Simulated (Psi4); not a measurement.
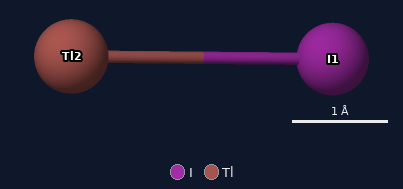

Fig. 1: The structure (ball-and-stick view, seen at a tilt; atoms are numbered from 1 in the order of the input). Sticks mark near contacts.

# Run report: TlI, single-point calculation

The run: single-point calculation of TlI (thallium iodide), SMILES [I][Tl]. Method and program: B3LYP/def2-TZVPP, RKS, core potentials def2 (Psi4 1.11).

The geometry comes from this level: PBE0-D4/def2-TZVP.

**What the program printed**
```
Psi4 1.11 release

   => Loading Basis Set <=

    Name: DEF2-TZVPP
    Role: ORBITAL
    Keyword: BASIS

    !!!  WARNING: ECP capability is in beta. Please check occupations closely.  !!!

         ---------------------------------------------------------
                                   SCF
                              RKS Reference
                        1 Threads,   2098 MiB Core
         ---------------------------------------------------------

  ==> Geometry <==

    Molecular point group: c1
    Full point group: C_inf_v

    Geometry (in Angstrom), charge = 0, multiplicity = 1:

       Center              X                  Y                   Z               Mass
    ------------   -----------------  -----------------  -----------------  -----------------
         I            0.000000000000     0.000000000000    -0.008400000000   126.904471900000
         TL           0.000000000000     0.000000000000     2.832460000000   204.974427800000

  Running in c1 symmetry.

  Rotational constants: A = ************  B =      0.01025  C =      0.01025 [cm^-1]
  Rotational constants: A = ************  B =    307.31770  C =    307.31770 [MHz]
  Nuclear repulsion =   97.793638405887648

  Charge       = 0
  Multiplicity = 1
  Electrons    = 46
  Nalpha       = 23
  Nbeta        = 23

  ==> Algorithm <==

  SCF Algorithm Type is PK.
  DIIS enabled.
  MOM disabled.
  Fractional occupation disabled.
  Guess Type is SAD.
  Energy threshold   = 1.00e-09
  Density threshold  = 1.00e-08
  Integral threshold = 1.00e-12

  ==> Primary Basis <==

  Basis Set: DEF2-TZVPP
    Blend: DEF2-TZVPP
    Number of shells: 32
    Number of basis functions: 100
    Number of Cartesian functions: 118
    Spherical Harmonics?: true
    Max angular momentum: 3

  Core potential: DEF2-TZVPP
    Number of shells: 8
    Number of ECP primitives: 55
    Number of ECP core electrons: 88
    Max angular momentum: 3

  ==> DFT Potential <==

   => LibXC <=

    Version 7.1.2

   => Composite Functional: B3LYP <=

    B3LYP Hyb-GGA Exchange-Correlation Functional

    Deriv               =              1
    GGA                 =           TRUE
    Meta                =          FALSE

    Exchange Hybrid     =           TRUE
    MP2 Hybrid          =          FALSE

   => Exchange Functionals <=

    0.0800   Slater exchange
    0.7200         Becke 88

   => Exact (HF) Exchange <=

    0.2000               HF

   => Correlation Functionals <=

    0.1900   Vosko, Wilk & Nusair (VWN5_RPA)
    0.8100   Lee, Yang & Parr

   => LibXC Density Thresholds  <==

    XC_HYB_GGA_XC_B3LYP:  1.00E-15

   => Molecular Quadrature <=

    Radial Scheme          =       TREUTLER
    Pruning Scheme         =           NONE
    Nuclear Scheme         =       TREUTLER

    Blocking Scheme        =         OCTREE
    BS radius alpha        =              1
    Pruning alpha          =              1
    Radial Points          =             99
    Spherical Points       =            590
    Total Points           =         107293
    Total Blocks           =            962
    Max Points             =            255
    Max Functions          =             95
    Weights Tolerance      =       1.00E-15

  ==> Integral Setup <==

  Using in-core PK algorithm.
   Calculation information:
      Number of atoms:                   2
      Number of AO shells:              32
      Number of primitives:             60
      Number of atomic orbitals:       118
      Number of basis functions:       100

      Integral cutoff                 1.00e-12
      Number of threads:                 1

  Performing in-core PK
  Using 25507550 doubles for integral storage.
  We computed 125598 shell quartets total.
  Whereas there are 139656 unique shell quartets.

  ==> DiskJK: Disk-Based J/K Matrices <==

    J tasked:                  Yes
    K tasked:                  Yes
    wK tasked:                  No
    Memory [MiB]:             1339
    Schwarz Cutoff:          1E-12

  Cached 100.0% of DFT collocation blocks in 0.229 [GiB].

  Minimum eigenvalue in the overlap matrix is 4.4376319836E-03.
  Reciprocal condition number of the overlap matrix is 1.0928805626E-03.
    Using symmetric orthogonalization.

  ==> Pre-Iterations <==

  SCF Guess: Superposition of Atomic Densities via on-the-fly atomic UHF (no occupation information).

   -------------------------
    Irrep   Nso     Nmo
   -------------------------
     A        100     100
   -------------------------
    Total     100     100
   -------------------------

  ==> Iterations <==

                        Total Energy        Delta E     RMS |[F,P]|

   @RKS iter SAD:  -467.15736422729191   -4.67157e+02   0.00000e+00
   @RKS iter   1:  -470.05143754063056   -2.89407e+00   9.67545e-03 ADIIS/DIIS
   @RKS iter   2:  -468.28138835482025    1.77005e+00   1.71138e-02 ADIIS/DIIS
   @RKS iter   3:  -470.35251601289787   -2.07113e+00   4.33961e-03 ADIIS/DIIS
   @RKS iter   4:  -470.46421626182320   -1.11700e-01   1.63465e-03 ADIIS/DIIS
   @RKS iter   5:  -470.47098843721551   -6.77218e-03   6.06096e-04 ADIIS/DIIS
   @RKS iter   6:  -470.47289798201859   -1.90954e-03   1.88414e-04 ADIIS/DIIS
   @RKS iter   7:  -470.47320796827705   -3.09986e-04   5.16117e-05 DIIS
   @RKS iter   8:  -470.47321720128673   -9.23301e-06   1.00092e-05 DIIS
   @RKS iter   9:  -470.47321762596067   -4.24674e-07   1.95494e-06 DIIS
   @RKS iter  10:  -470.47321764405712   -1.80964e-08   3.62375e-07 DIIS
   @RKS iter  11:  -470.47321764484843   -7.91317e-10   5.33411e-08 DIIS
   @RKS iter  12:  -470.47321764486264   -1.42109e-11   3.04072e-08 DIIS
   @RKS iter  13:  -470.47321764486594   -3.29692e-12   4.58850e-09 DIIS
  Energy and wave function converged.

  ==> Post-Iterations <==

   Electrons on quadrature grid:
      Ntotal   =   45.9999993629 ; deviation = -6.371e-07

    Orbital Energies [Eh]
    ---------------------

    Doubly Occupied:

       1A     -6.802638     2A     -5.033297     3A     -4.820953
       4A     -4.818276     5A     -4.818276     6A     -3.006510
       7A     -3.006510     8A     -3.000654     9A     -1.869628
      10A     -1.868523    11A     -1.868523    12A     -1.866119
      13A     -1.866116    14A     -0.674990    15A     -0.660983
      16A     -0.660983    17A     -0.655871    18A     -0.655871
      19A     -0.633496    20A     -0.409921    21A     -0.246568
      22A     -0.246354    23A     -0.246354

    Virtual:

      24A     -0.080729    25A     -0.080729    26A     -0.023888
      27A      0.072129    28A      0.072129    29A      0.075692
      30A      0.137068    31A      0.144090    32A      0.144090
      33A      0.149949    34A      0.160558    35A      0.160558
      36A      0.202878    37A      0.202878    38A      0.255570
      39A      0.260081    40A      0.260081    41A      0.338512
      42A      0.340921    43A      0.340921    44A      0.552233
      45A      0.552549    46A      0.552549    47A      0.621451
      48A      0.668357    49A      0.668357    50A      0.670592
      51A      0.670592    52A      0.684952    53A      0.684952
      54A      0.817870    55A      0.817870    56A      0.820365
      57A      0.836643    58A      0.836643    59A      0.858147
      60A      0.902387    61A      0.902387    62A      0.912241
      63A      0.912242    64A      1.011588    65A      1.011588
      66A      1.071021    67A      1.199988    68A      1.199988
      69A      1.394634    70A      1.394634    71A      1.442860
      72A      1.473663    73A      1.473663    74A      1.506099
      75A      2.060528    76A      2.060528    77A      2.074367
      78A      2.074367    79A      2.148857    80A      2.148857
      81A      2.269258    82A      2.542927    83A      3.079717
      84A      3.079717    85A      3.083241    86A      3.083259
      87A      3.135015    88A      3.135015    89A      3.239190
      90A      4.299791    91A     34.528920    92A     34.528920
      93A     34.589200    94A     34.739249    95A     35.560307
      96A     35.560307    97A     35.653004    98A     42.780457
      99A    117.848076   100A    127.396050

    Final Occupation by Irrep:
              A
    DOCC [    23 ]
    NA   [    23 ]
    NB   [    23 ]

  @RKS Final Energy:  -470.47321764486594

   => Energetics <=

    Nuclear Repulsion Energy =             97.7936384058876484
    One-Electron Energy =               -1015.7007358397589769
    Two-Electron Energy =                 477.7674787725098327
    DFT Exchange-Correlation Energy =     -30.3335989835045048
    Empirical Dispersion Energy =           0.0000000000000000
    VV10 Nonlocal Energy =                  0.0000000000000000
    Total Energy =                       -470.4732176448659402

Computation Completed

Properties will be evaluated at   0.000000,   0.000000,   0.000000 [a0]

Properties computed using the SCF density matrix

 Multipole Moments:

 ------------------------------------------------------------------------------------
     Multipole            Electronic (a.u.)      Nuclear  (a.u.)        Total (a.u.)
 ------------------------------------------------------------------------------------

 L = 1.  Multiply by 2.5417464519 to convert [e a0] to [Debye]
 Dipole X            :          0.0000002            0.0000000            0.0000002
 Dipole Y            :         -0.0000000            0.0000000           -0.0000000
 Dipole Z            :       -110.2614460          112.0072044            1.7457584
 Magnitude           :                                                    1.7457584

 ------------------------------------------------------------------------------------

	total time  =          9 seconds =       0.15 minutes

    Psi4 run time: 0:00:08.77
```

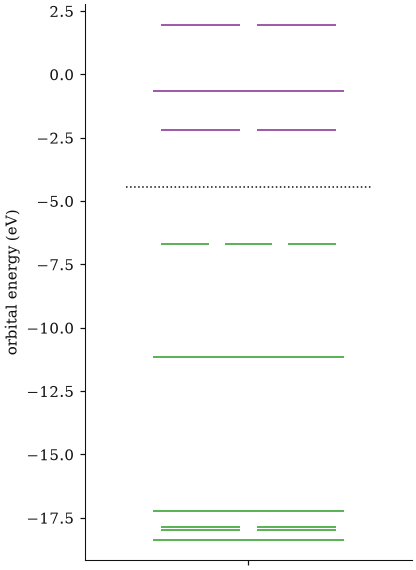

Fig. 2: Orbital energies near the frontier; the dotted line parts filled from empty levels, and levels within 0.02 eV of each other stand side by side. Highest filled −6.70 eV, lowest empty −2.20 eV, 4.50 eV apart.

The run was set up as follows.

**Input (job.dat)**
```
memory 2200 MB

molecule molecule1 {
  I      0.000000     0.000000    -0.008400
  Tl     0.000000     0.000000     2.832460
  units angstrom
  symmetry c1
  no_reorient
  no_com
}

set globals {
  basis                def2-TZVPP
  puream               true
  e_convergence        1e-09
  d_convergence        1e-08
  scf_type             pk
  dft_radial_points    99
  dft_spherical_points 590
}

E = energy("b3lyp")
```

Run as:
```bash
psi4 -i job.dat -o job.out -n 1
```

**Results in brief**

| quantity | value |
| --- | --- |
| outcome | converged |
| total energy | −470.473218 hartree |
| basis functions | 100 |
| HOMO | −6.70 eV |
| LUMO | −2.20 eV |
| dipole moment | 4.44 D |
| hardware | 1 thread of Intel Xeon @ 2.50GHz (Skylake/Cascade Lake), 160 GiB of memory available, shared host |
| wall time | 10 s |
| peak memory | 0.64 GiB |
